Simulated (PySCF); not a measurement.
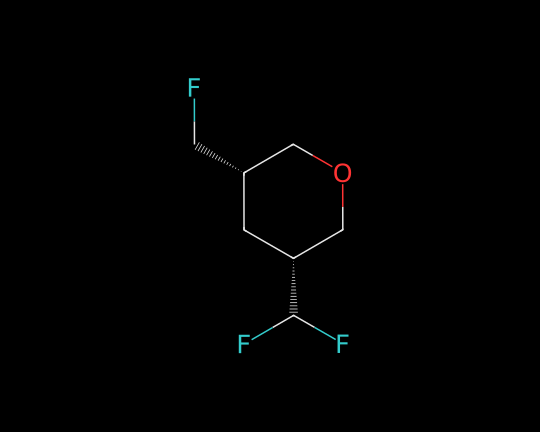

2D structure.

**Write the SMILES.**

FC[C@@H]1COC[C@H](C(F)F)C1

**What is the molecular formula?**

C7H11F3O.

**An optimisation with GFN2-xTB gave a structure of which point group?**

C1.

More results for the same structure follow; atom numbers are the same in all pictures, views and colours differ. The geometry was computed by an optimisation with GFN2-xTB. No frequency run is at hand to confirm it as a minimum.

**NMR shielding**

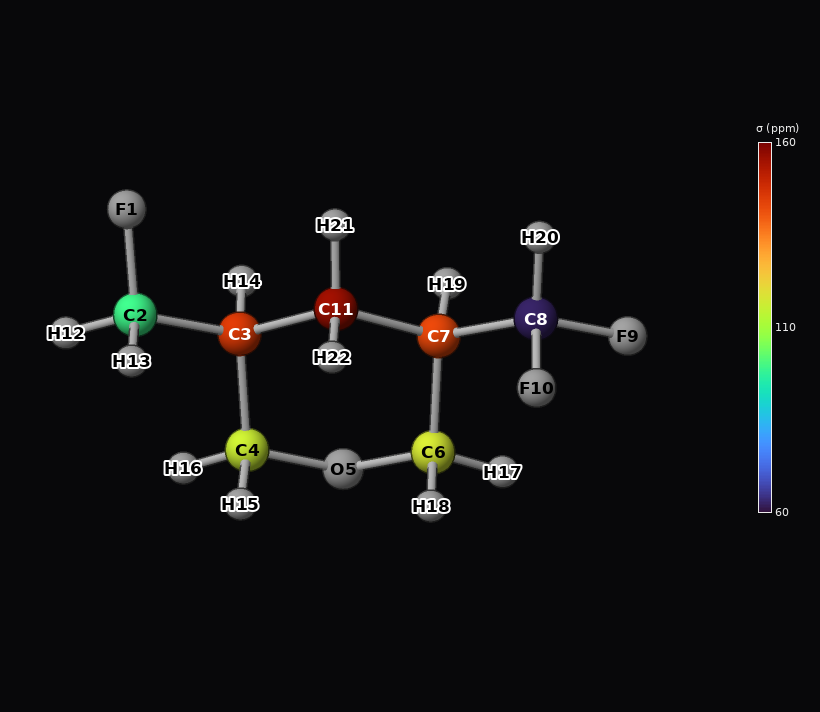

Atoms are coloured by their isotropic NMR shieldings (C only, the others grey). No frequency run is at hand to confirm it as a minimum. Properties computed with GIAO PBE0/pcSseg-1 NMR shielding, non-relativistic, gas phase (PySCF 2.14.0).

**Which C atom is the most shielded (lowest chemical shift)?**

C11 (155.4 ppm).

**Which C atom is the least shielded (highest chemical shift)?**

C8 (62.5 ppm).

**How wide is the range of C shifts?**

92.9 ppm.

List the isotropic NMR shieldings of the C atoms.

```csv
atom,σ (ppm)
C2,99.2
C3,145.5
C4,115.9
C6,117.8
C7,143.2
C8,62.5
C11,155.4
```

**Quadrupole coupling**

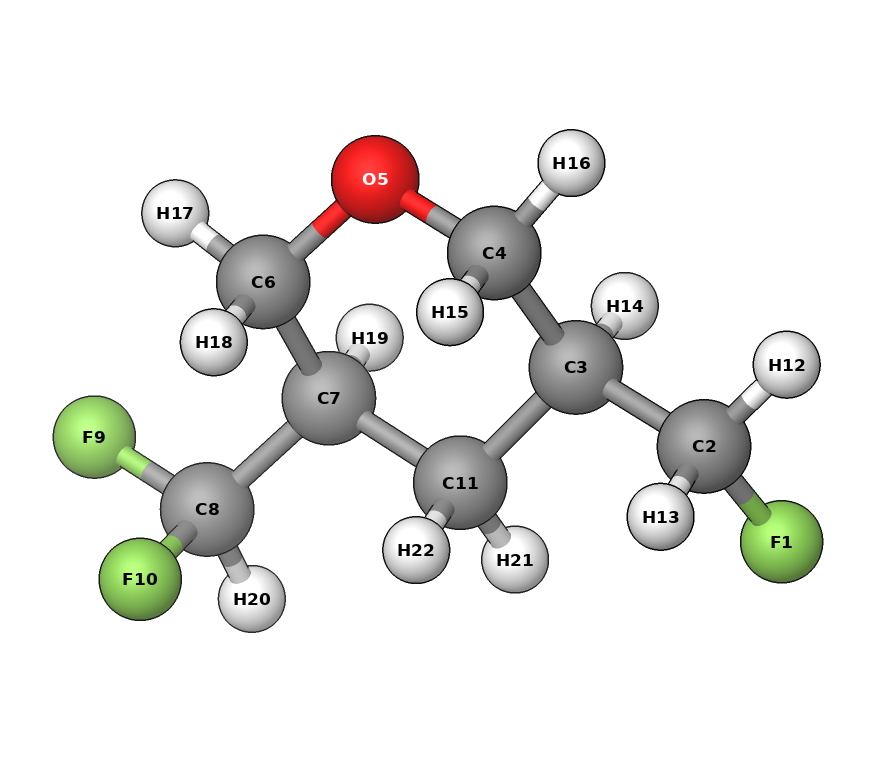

No frequency run is at hand to confirm it as a minimum. Electric field gradients from the ground-state density, PBE0/pcSseg-1 (PySCF 2.14.0), non-relativistic apart from any core potentials.

Give the largest field-gradient component, the quadrupole coupling constant and the asymmetry for 17O at O5 (Q = −25.6 mb).

```json
{"atom": "O5", "V_zz (a.u.)": "−1.996", "e²qQ/h (MHz)": "12.01", "η": "0.97"}
```

**Dipole moment**

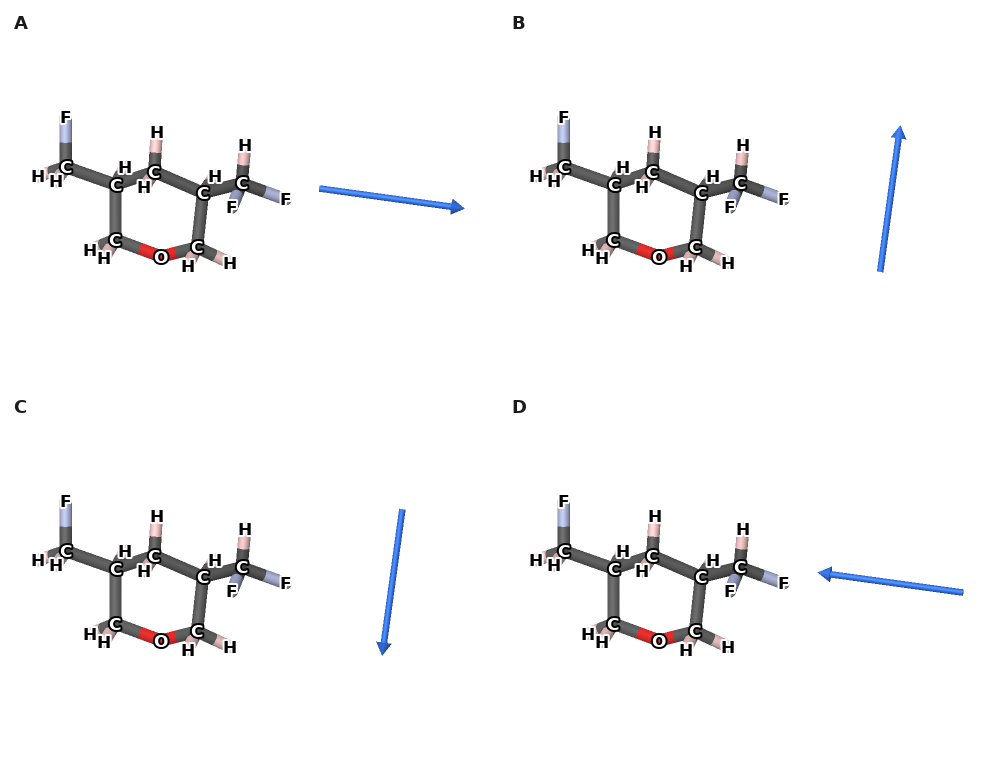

The same molecule four times, each with an arrow. No frequency run is at hand to confirm it as a minimum. Method: PBE0/pcSseg-1, gas phase (PySCF 2.14.0).

**Which arrow points along the dipole moment, from the negative to the positive end?**

D. The dipole moment is 1.51 D.

The PBE0/pcSseg-1 NMR shielding run behind this (22 atoms in its input) needed 53 s (wall time) on one thread (processor not recorded).
